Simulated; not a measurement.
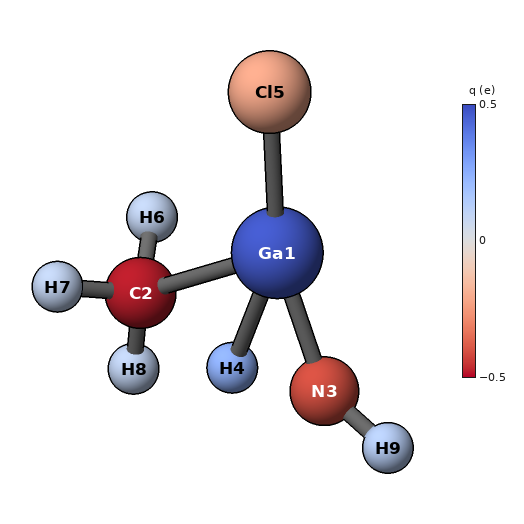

Atoms are coloured by their Mulliken charges. Geometry: start. Method: RKS PBE0-D4/def2-SVP.

**Which atom carries the highest charge (most positive or least negative)?**

Ga1 (0.46 e).

**And the lowest?**

C2 (−0.47 e).

List the Mulliken charges.

```
atom  value (e)
 Ga1       0.46
  C2      −0.47
  N3      −0.40
  H4       0.23
 Cl5      −0.21
  H6       0.09
  H7       0.09
  H8       0.09
  H9       0.12
```

Mulliken values depend strongly on the basis set and can even reverse the polarity of a bond.

Cost: the PBE0-D4/def2-SVP run behind this (9 atoms in its input) needed 49 s of wall time on 4 threads of AMD EPYC 7B13. The host was shared, and the program was a development build.
